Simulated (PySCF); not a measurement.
# UCISD/STO-6G run of CH2S− (SMILES [CH2][S-])

What is the vertical doublet–quartet gap of CH2S− at UCISD/STO-6G? The job is set up through a Python script.

The calculation is run with PySCF 2.14.0.

11 further runs of the same task are left out: 2 that didn't finish, 9 set aside as unsound or not needed.

## 1. The molecule

CH2S− has 4 atoms, charge -1, and is taken as a doublet. SMILES: `[CH2][S-]`. The shape is that of a GFN2-xTB optimisation.

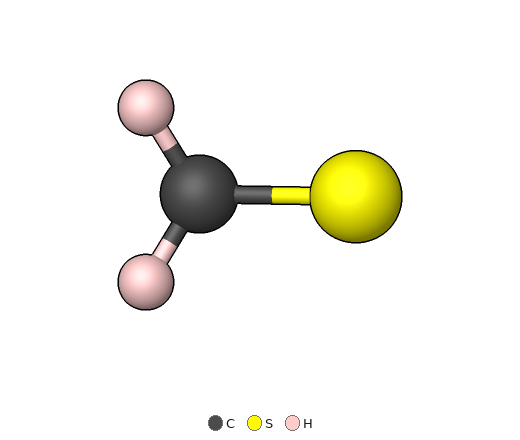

Viewed from a chosen angle; carbon dark grey, sulfur yellow, hydrogen pink.

## 2. A single-point energy at UCISD/STO-6G

File run.py:

```python
from pyscf import gto, scf, ci

system = gto.Mole()
system.atom = 'C 0.120820 -0.185020 0.041880; S -0.351220 1.263980 0.798430; H -0.636130 -0.955650 -0.091780; H 0.866540 -0.123310 -0.748530'
system.charge = -1
system.verbose = 4
system.basis = 'sto-6g'
system.max_memory = 1860
system.spin = 1
system.build()

myscf = scf.UHF(system)
myscf.conv_tol = 1e-10
myscf.kernel()
if not myscf.converged:
    myscf = myscf.newton().run(myscf.mo_coeff, myscf.mo_occ)

cisd = ci.CISD(myscf, frozen=6)
cisd.kernel()
e_tot = cisd.e_tot
print(f'total energy: {e_tot:.8f} hartree')
```

Run with:

```console
$ OMP_NUM_THREADS=1 python run.py
```

The program printed:

```text
PySCF version 2.14.0

[INPUT] num. atoms = 4
[INPUT] num. electrons = 25
[INPUT] charge = -1
[INPUT] spin (= nelec alpha-beta = 2S) = 1
[INPUT] symmetry False subgroup None
[INPUT] Mole.unit = angstrom
[INPUT] Symbol           X                Y                Z      unit          X                Y                Z       unit  Magmom
[INPUT]  1 C      0.120820000000  -0.185020000000   0.041880000000 AA    0.228316710370  -0.349637127567   0.079141730097 Bohr   0.0
[INPUT]  2 S     -0.351220000000   1.263980000000   0.798430000000 AA   -0.663709609470   2.388576026928   1.508814029636 Bohr   0.0
[INPUT]  3 H     -0.636130000000  -0.955650000000  -0.091780000000 AA   -1.202111479620  -1.805916770941  -0.173439063713 Bohr   0.0
[INPUT]  4 H      0.866540000000  -0.123310000000  -0.748530000000 AA    1.637523275981  -0.233022128420  -1.414516696021 Bohr   0.0

nuclear repulsion = 43.0111782494955
number of shells = 10
number of NR pGTOs = 96
number of NR cGTOs = 16
basis = sto-6g
ecp = {}

******** <class 'pyscf.scf.uhf.UHF'> ********
method = UHF
initial guess = minao
damping factor = 0
level_shift factor = 0
DIIS = <class 'pyscf.scf.diis.CDIIS'>
diis_start_cycle = 1
diis_space = 8
diis_damp = 0
SCF conv_tol = 1e-10
SCF conv_tol_grad = None
SCF max_cycles = 50
direct_scf = True
direct_scf_tol = 1e-13
number electrons alpha = 13  beta = 12
Set gradient conv threshold to 1e-05
init E= -434.794836153997
[... the frontier-level lines of each cycle are left out ...]

cycle= 1 E= -434.813969983923  delta_E= -0.0191  |g|= 0.204  |ddm|=  1.9
cycle= 2 E= -434.856181347795  delta_E= -0.0422  |g|= 0.056  |ddm|= 0.421
cycle= 3 E= -434.858739583893  delta_E= -0.00256  |g|= 0.0184  |ddm|= 0.102
cycle= 4 E= -434.859114119064  delta_E= -0.000375  |g|= 0.00733  |ddm|= 0.0356
cycle= 5 E= -434.859235795407  delta_E= -0.000122  |g|= 0.00345  |ddm|= 0.0258
cycle= 6 E= -434.85927593158  delta_E= -4.01e-05  |g|= 0.00122  |ddm|= 0.0185
cycle= 7 E= -434.859282425403  delta_E= -6.49e-06  |g|= 0.00071  |ddm|= 0.00668
cycle= 8 E= -434.859285899814  delta_E= -3.47e-06  |g|= 0.000211  |ddm|= 0.00751
cycle= 9 E= -434.859286144015  delta_E= -2.44e-07  |g|= 7.89e-05  |ddm|= 0.00196
cycle= 10 E= -434.859286170689  delta_E= -2.67e-08  |g|= 3.35e-05  |ddm|= 0.000571
cycle= 11 E= -434.859286174961  delta_E= -4.27e-09  |g|= 1.04e-05  |ddm|= 0.000213
cycle= 12 E= -434.859286175327  delta_E= -3.66e-10  |g|= 3.11e-06  |ddm|= 5.76e-05
cycle= 13 E= -434.859286175359  delta_E= -3.25e-11  |g|= 7.75e-07  |ddm|= 2.5e-05
Extra cycle  E= -434.85928617536  delta_E= -1.31e-12  |g|= 4e-07  |ddm|= 1.88e-06
converged SCF energy = -434.85928617536  <S^2> = 0.75768916  2S+1 = 2.0076744

******** <class 'pyscf.ci.ucisd.UCISD'> ********
CISD nocc = (np.int64(7), np.int64(6)), nmo = (10, 10)
frozen orbitals 6
max_cycle = 50
direct = 0
conv_tol = 1e-09
max_cycle = 50
max_space = 12
lindep = 0
nroots = 1
Init t2, MP2 energy = -0.0604289892960032
UCISD converged
E(UCISD) = -434.9377363167491  E_corr = -0.07845014138858025
total energy: -434.93773632 hartree
```

Run time: 0.84 s. Hardware: 1 thread of Arm Neoverse V1, shared host; peak memory 0.1 GiB.

## 3. The quartet at the same level

File job.py:

```python
from pyscf import gto, ci

mol = gto.M(
    atom=[
    ('C', (0.120820, -0.185020, 0.041880)),
    ('S', (-0.351220, 1.263980, 0.798430)),
    ('H', (-0.636130, -0.955650, -0.091780)),
    ('H', (0.866540, -0.123310, -0.748530)),
],
    verbose=4,
    basis='sto-6g',
    charge=-1,
    spin=3,
    max_memory=1860,
)

calc0 = mol.UHF()
calc0.conv_tol = 1e-10
calc0.kernel()
if not calc0.converged:
    calc0 = calc0.newton().run(calc0.mo_coeff, calc0.mo_occ)

cisd = ci.CISD(calc0, frozen=6)
cisd.kernel()
e_tot = cisd.e_tot
print(f'total energy: {e_tot:.8f} hartree')
```

Run with:

```console
$ OMP_NUM_THREADS=1 python job.py
```

The program printed:

```text
PySCF version 2.14.0

[INPUT] num. atoms = 4
[INPUT] num. electrons = 25
[INPUT] charge = -1
[INPUT] spin (= nelec alpha-beta = 2S) = 3
[INPUT] symmetry False subgroup None
[INPUT] Mole.unit = angstrom
[INPUT] Symbol           X                Y                Z      unit          X                Y                Z       unit  Magmom
[INPUT]  1 C      0.120820000000  -0.185020000000   0.041880000000 AA    0.228316710370  -0.349637127567   0.079141730097 Bohr   0.0
[INPUT]  2 S     -0.351220000000   1.263980000000   0.798430000000 AA   -0.663709609470   2.388576026928   1.508814029636 Bohr   0.0
[INPUT]  3 H     -0.636130000000  -0.955650000000  -0.091780000000 AA   -1.202111479620  -1.805916770941  -0.173439063713 Bohr   0.0
[INPUT]  4 H      0.866540000000  -0.123310000000  -0.748530000000 AA    1.637523275981  -0.233022128420  -1.414516696021 Bohr   0.0

nuclear repulsion = 43.0111782494955
number of shells = 10
number of NR pGTOs = 96
number of NR cGTOs = 16
basis = sto-6g
ecp = {}

******** <class 'pyscf.scf.uhf.UHF'> ********
method = UHF
initial guess = minao
damping factor = 0
level_shift factor = 0
DIIS = <class 'pyscf.scf.diis.CDIIS'>
diis_start_cycle = 1
diis_space = 8
diis_damp = 0
SCF conv_tol = 1e-10
SCF conv_tol_grad = None
SCF max_cycles = 50
direct_scf = True
direct_scf_tol = 1e-13
number electrons alpha = 14  beta = 11
Set gradient conv threshold to 1e-05
init E= -434.794836153997
[... the frontier-level lines of each cycle are left out ...]


cycle= 1 E= -434.474004898774  delta_E= 0.321  |g|= 0.234  |ddm|= 3.06
cycle= 2 E= -434.534063549064  delta_E= -0.0601  |g|= 0.0574  |ddm|= 0.401
cycle= 3 E= -434.540142167427  delta_E= -0.00608  |g|= 0.0256  |ddm|= 0.144
cycle= 4 E= -434.541909997488  delta_E= -0.00177  |g|= 0.0123  |ddm|= 0.13
cycle= 5 E= -434.542404196105  delta_E= -0.000494  |g|= 0.0048  |ddm|= 0.106
cycle= 6 E= -434.542483041176  delta_E= -7.88e-05  |g|= 0.0017  |ddm|= 0.0557
cycle= 7 E= -434.542494783943  delta_E= -1.17e-05  |g|= 0.000519  |ddm|= 0.021
cycle= 8 E= -434.542495919057  delta_E= -1.14e-06  |g|= 9.95e-05  |ddm|= 0.00825
cycle= 9 E= -434.542495946078  delta_E= -2.7e-08  |g|= 1.83e-05  |ddm|= 0.0012
cycle= 10 E= -434.542495946982  delta_E= -9.04e-10  |g|= 6e-06  |ddm|= 0.000205
cycle= 11 E= -434.542495947079  delta_E= -9.65e-11  |g|= 1.69e-06  |ddm|= 5.69e-05
Extra cycle  E= -434.542495947084  delta_E= -5.06e-12  |g|= 1.01e-06  |ddm|= 5.73e-06
converged SCF energy = -434.542495947084  <S^2> = 3.7539644  2S+1 = 4.0019817

******** <class 'pyscf.ci.ucisd.UCISD'> ********
CISD nocc = (np.int64(8), np.int64(5)), nmo = (10, 10)
frozen orbitals 6
max_cycle = 50
direct = 0
conv_tol = 1e-09
max_cycle = 50
max_space = 12
lindep = 0
nroots = 1
Init t2, MP2 energy = -0.0336470782032317
UCISD converged
E(UCISD) = -434.5917556600523  E_corr = -0.04925971296837753
total energy: -434.59175566 hartree
```

Run time: 0.97 s. Hardware: 1 thread of Arm Neoverse V1, shared host; peak memory 0.12 GiB.

## 4. Results

At UCISD/STO-6G, 6 core orbitals frozen:

| quantity | value |
| --- | --- |
| doublet: total energy | -434.93774 Eh |
| doublet: HOMO energy (Hartree–Fock orbitals) (highest over α and β) | 4.27 eV |
| doublet: LUMO energy (Hartree–Fock orbitals) (lowest over α and β) | 16.90 eV |
| doublet: correlation energy (6 core orbitals frozen) | -78.5 mEh |
| doublet: ⟨S²⟩ of the reference determinant | 0.758 |
| quartet: total energy | -434.59176 Eh |
| quartet: HOMO energy (Hartree–Fock orbitals) (highest over α and β) | 12.85 eV |
| quartet: LUMO energy (Hartree–Fock orbitals) (lowest over α and β) | 16.68 eV |
| quartet: correlation energy (6 core orbitals frozen) | -49.3 mEh |
| quartet: ⟨S²⟩ of the reference determinant | 3.754 |
| vertical energy of the quartet above the doublet | 9.415 eV |

What this shows: At this shape the quartet lies 9.41 eV (217 kcal/mol) above the doublet. For an anion a state so high probably lies above electron detachment. In a minimal basis such a difference can be off by several eV, whatever the method. The HOMO (doublet) lies at positive energy, 4.27 eV: the electron is unbound at this level or held by a compact basis; values depend on the basis. Mulliken charges (quartet) of the mean-field density run from -0.39 on S2 to -0.13 on H3. The HOMO (quartet) lies at positive energy, 12.85 eV: the electron is unbound at this level or held by a compact basis; values depend on the basis.
